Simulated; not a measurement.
A series of calculations on CH₂SeTe

### Relaxation

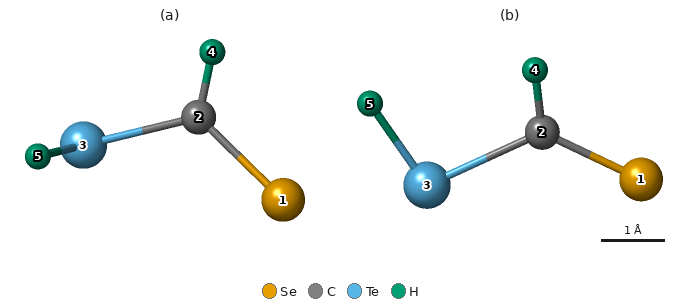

The structure of CH2SeTe before (left) and after (right) a relaxation, at one scale.

The picture is a ball-and-stick view, seen face on.

The run was meant to prepare an end point of a later path (torsion) calculation, from a guessed geometry; whether the relaxed structure still is that end point isn't judged here.

Computed with RKS revPBE/def2-SVP. Set-up: no spin polarisation; force threshold 0.015 eV/Å; at most 40 steps.

What changed between the two?

Answer. Over 12 accepted moves (13 points after the start) the energy falls by 20.1 kcal/mol. The largest force component goes from 2.9 to 0.0071 eV/Å. The line search rejected the trial step at point 2 of the run, counted from 0. The atom that moves furthest after the best rigid fit is H5 (1.01 Å). By element the largest moves are H 1.01 Å, Te 0.80 Å, Se 0.65 Å, C 0.28 Å. Near-neighbour distances that change, for instance: Se1–C2 1.944 → 1.777 Å, C2–H4 1.087 → 1.108 Å, Te3–H5 1.706 → 1.690 Å, C2–Te3 2.107 → 2.117 Å. Among the angles between lasting bonds that change: Te3–C2–H4 117.2° → 112.4°, C2–Te3–H5 91.2° → 94.5°, Se1–C2–H4 118.9° → 122.1°. Among other motions, groups turn about C2–Te3 by about 90°.

### Relaxation

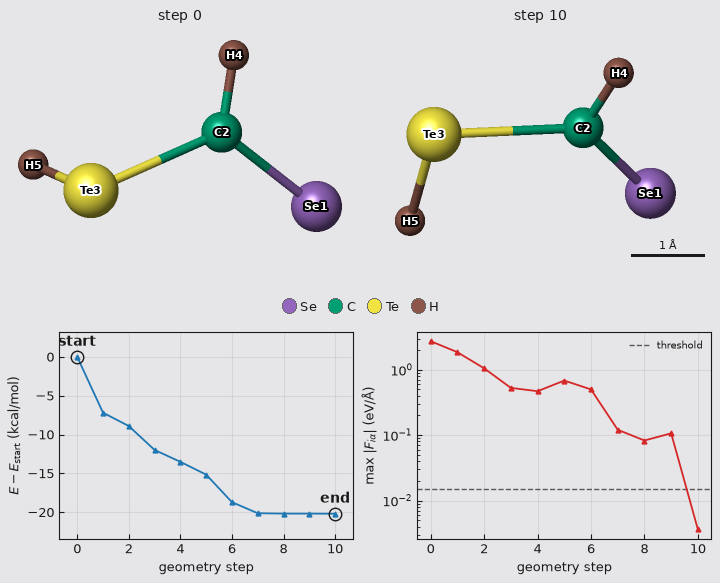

First and last geometry of a relaxation of CH₂SeTe, with the history of the run. A ball-and-stick model, seen at a tilt.

The run was meant to prepare an end point of a later path (torsion) calculation, from a guessed geometry; whether the relaxed structure still is that end point isn't judged here.

Level of theory: RKS revPBE/def2-SVP.

Input
```yaml
crystal:
  periodic: [false, false, false]
  atoms:
    - { symbol: Se, position_ang: [-1.3777, -1.4843, -0.9467] }
    - { symbol: C, position_ang: [-0.0289, -0.6281, 0.1608] }
    - { symbol: Te, position_ang: [1.2045, 0.9472, -0.5006] }
    - { symbol: H, position_ang: [0.1535, -1.0152, 1.1603] }
    - { symbol: H, position_ang: [2.3523, -0.15892, -1.10841] }
basis:
  gaussian: { orbitals: def2-SVP }
hamiltonian:
  xc: revpbe
relax:
  f_tol: 0.015
  max_steps: 40
```

Command:
```bash
dft run input.yaml --threads 1 --pin off --max-ram 2048MiB --backend cpu --events-out ev --progress --plain --runs-dir out
```

Question: Did the run converge, and what did it change?

Answer: It converged. The largest move after the best rigid fit is that of Te3, 0.85 Å. By element the largest moves are Te 0.85 Å, H 0.81 Å, Se 0.47 Å, C 0.07 Å. Among the contacts that change: Se1–C2 1.944 → 1.775 Å, Te3–H5 1.706 → 1.683 Å, C2–H4 1.087 → 1.109 Å, C2–Te3 2.107 → 2.121 Å. Bond angles that change, for instance: Te3–C2–H4 117.2° → 108.6°, Se1–C2–Te3 123.8° → 130.4°, C2–Te3–H5 91.2° → 93.4°. Among other motions, groups turn about C2–Te3 by about 90°. The energy falls by 20.2 kcal/mol in 10 geometry steps. The largest force component goes from 2.7 to 0.0036 eV/Å.

| step | E − E(0), kcal/mol | largest force component, eV/Å |
| --- | --- | --- |
| 0 | 0.00 | 2.7400 |
| 1 | -7.19 | 1.8580 |
| 2 | -8.90 | 1.0536 |
| 3 | -11.98 | 0.5286 |
| 4 | -13.51 | 0.4700 |
| 5 | -15.16 | 0.6837 |
| 6 | -18.70 | 0.5006 |
| 7 | -20.13 | 0.1209 |
| 8 | -20.17 | 0.0828 |
| 9 | -20.18 | 0.1067 |
| 10 | -20.19 | 0.0036 |

### Path

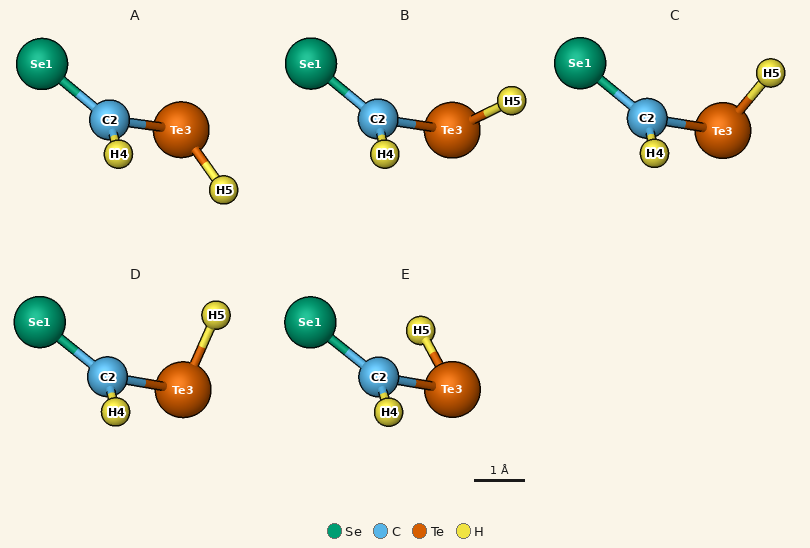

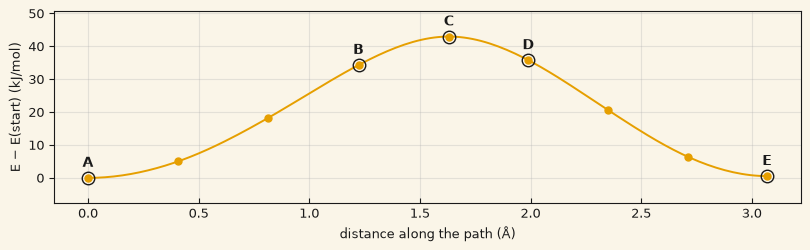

NEB run on CH2SeTe. Images are numbered from 0 (start) to 8 (end). Frames A to E are images 0, 3, 4, 5, 8. A ball-and-stick model, seen from a free direction.

Method: RKS revPBE/def2-SVP.

Input file:
```yaml
crystal:
  periodic: [false, false, false]
  atoms:
    - { symbol: Se, position_ang: [-0.854482, -2.003422, -0.897467] }
    - { symbol: C, position_ang: [-0.274742, -0.582557, -0.002269] }
    - { symbol: Te, position_ang: [0.689089, 1.097977, -0.855199] }
    - { symbol: H, position_ang: [-0.388568, -0.49091, 1.096221] }
    - { symbol: H, position_ang: [0.878603, 1.905211, 0.617314] }
basis:
  gaussian: { orbitals: def2-SVP }
hamiltonian:
  xc: revpbe
neb:
  order_check: false
  images: 7
  f_tol: 0.05
  max_iterations: 46
  final_atoms:
    - { symbol: Se, position_ang: [-0.56420108, -1.49708643, -1.16548874] }
    - { symbol: C, position_ang: [-0.3006129, -0.54535185, 0.30949542] }
    - { symbol: Te, position_ang: [0.60963738, 1.35177423, 0.57774083] }
    - { symbol: H, position_ang: [-0.63212202, -0.92179995, 1.29879776] }
    - { symbol: H, position_ang: [0.93719862, 1.538763, -1.06194527] }
  initial_path:
    images:
      - { positions_ang: [[-0.854482, -2.003422, -0.897467], [-0.274742, -0.582557, -0.002269], [0.689089, 1.097977, -0.855199], [-0.388568, -0.49091, 1.096221], [0.878603, 1.905211, 0.617314]] }
      - { positions_ang: [[-0.85953655, -2.02473548, -0.90743051], [-0.27458186, -0.56523796, 0.00587546], [0.69181512, 1.10348635, -0.86072806], [-0.38752898, -0.48992243, 1.10007322], [0.87973226, 1.90270852, 0.62080989]] }
      - { positions_ang: [[-0.86459109, -2.04604895, -0.91739402], [-0.27442171, -0.54791891, 0.01401992], [0.69454125, 1.10899569, -0.86625711], [-0.38648996, -0.48893487, 1.10392545], [0.88086151, 1.90020604, 0.62430577]] }
      - { positions_ang: [[-0.86964564, -2.06736243, -0.92735753], [-0.27426157, -0.53059987, 0.02216438], [0.69726737, 1.11450504, -0.87178617], [-0.38545093, -0.4879473, 1.10777767], [0.88199077, 1.89770356, 0.62780166]] }
      - { positions_ang: [[-0.87470018, -2.08867591, -0.93732105], [-0.27410142, -0.51328083, 0.03030884], [0.6999935, 1.12001439, -0.87731522], [-0.38441191, -0.48695973, 1.11162989], [0.88312002, 1.89520108, 0.63129754]] }
      - { positions_ang: [[-0.79707541, -1.94077854, -0.99436297], [-0.28072929, -0.52129858, 0.10010548], [0.67740447, 1.17795435, -0.51355121], [-0.44633944, -0.59566979, 1.15842186], [0.89663967, 1.80609156, 0.20798684]] }
      - { positions_ang: [[-0.71945063, -1.79288117, -1.05140489], [-0.28735716, -0.52931634, 0.16990213], [0.65481544, 1.23589431, -0.1497872], [-0.50826697, -0.70437984, 1.20521383], [0.91015932, 1.71698204, -0.21532387]] }
      - { positions_ang: [[-0.64182586, -1.6449838, -1.10844682], [-0.29398503, -0.53733409, 0.23969877], [0.63222641, 1.29383427, 0.21397682], [-0.57019449, -0.8130899, 1.25200579], [0.92367897, 1.62787252, -0.63863457]] }
      - { positions_ang: [[-0.56420108, -1.49708643, -1.16548874], [-0.3006129, -0.54535185, 0.30949542], [0.60963738, 1.35177423, 0.57774083], [-0.63212202, -0.92179995, 1.29879776], [0.93719862, 1.538763, -1.06194527]] }
```

Run as
```bash
dft run input.yaml --threads 1 --pin off --max-ram 2048MiB --backend cpu --events-out ev --progress --plain --runs-dir out
```

Question: Describe the mechanism and the energy profile.

Answer: The highest point, image 4, lies 43.0 kJ/mol above the start and 42.4 kJ/mol above the end; the end is at +0.5 kJ/mol relative to the start. The motion is a rotation about the C2–Te3 bond by about 180°. No bond forms or breaks between the ends. Bond angles that change up to the highest image, for instance: C2–Te3–H5 94.5° → 90.7°. The band converged in 20 iterations. The largest component of the band force went from 470 to 0.032 eV/Å. The climbing image converged on the top of the path. Its vibrational analysis gives one imaginary mode (401i cm⁻¹), as a transition state must have.

Cost: 9.2 min on 1 thread of Intel(R) Xeon(R) Processor @ 2.50GHz (Skylake/Cascade Lake), with other jobs on the host, peak memory 0.13 GiB.
